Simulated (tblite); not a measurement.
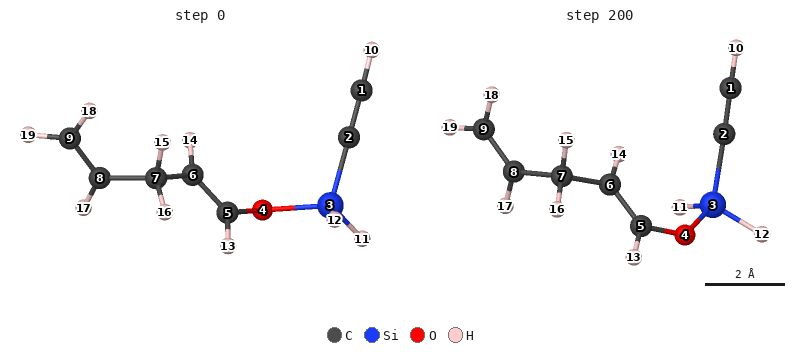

The structure of C7H10OSi before (left) and after (right) a relaxation, at one scale.

The picture is a ball-and-stick view, seen at a tilt.

Level of theory: GFN2-xTB geometry optimisation, gas phase in tblite 0.8.0. 

Q: Describe what moved and what it gained.

A: H11 moves most after the best rigid fit: 2.35 Å. Largest moves by element: H 2.35 Å, O 1.50 Å, C 0.98 Å, Si 0.60 Å. Near-neighbour distances that change, for instance: Si3–O4 1.771 → 1.630 Å, O4–C5 1.415 → 1.346 Å, C2–Si3 1.800 → 1.856 Å, C1–C2 1.235 → 1.202 Å. Bond angles that change, for instance: Si3–O4–C5 116.6° → 133.8°, O4–C5–H13 121.1° → 111.8°, C7–C8–C9 116.2° → 124.4°. Among other motions, groups turn about Si3–O4 by about 155°, O4–C5 by about 120°. The energy falls by 0.821 eV in 200 geometry steps.

Timing: the GFN2-xTB geometry optimisation behind this (19 atoms in its input) needed 4.8 s of wall time on one thread of Intel Xeon at 2.7 GHz, with a peak memory of 0.18 GiB. The host was shared with other jobs, which can slow a run.
